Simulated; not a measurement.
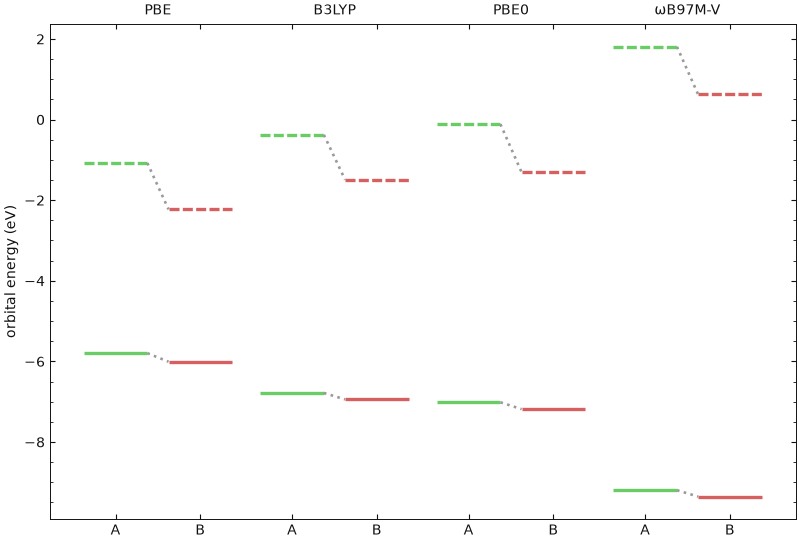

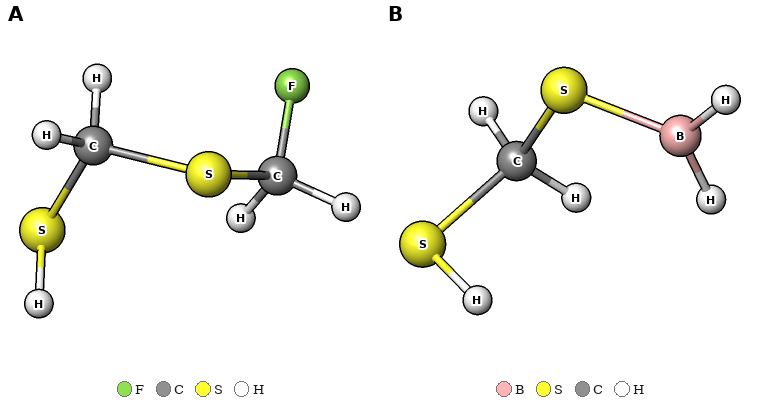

One change: A, C₂H₅FS₂ (SMILES FCSCS), becomes B, CH₅BS₂ (SMILES BSCS). CH₂F (bound through C) on S is replaced by BH₂. HOMO (solid) and LUMO (dashed) computed in def2-TZVPP at PBE0-D4/def2-TZVP geometries, both minima by their frequencies, gas phase. Empty levels above zero depend strongly on the basis.

> What does the change do to HOMO and LUMO?

PBE: the HOMO falls by 0.21 eV, the LUMO falls by 1.15 eV, and the separation goes from 4.72 to 3.78 eV. B3LYP: the HOMO falls by 0.16 eV, the LUMO falls by 1.11 eV, and the separation goes from 6.40 to 5.45 eV. PBE0: the HOMO falls by 0.17 eV, the LUMO falls by 1.20 eV, and the separation goes from 6.90 to 5.88 eV. ωB97M-V: the HOMO falls by 0.16 eV, the LUMO falls by 1.18 eV, and the separation goes from 11.00 to 9.98 eV.

> Do the functionals agree on the effect?

They agree on the direction for both levels; the HOMO shift lies between −0.21 and −0.16 eV and the LUMO shift between −1.20 and −1.11 eV, while the separations themselves differ by up to 6.3 eV between functionals.

Caveats: one conformer of each flexible molecule.
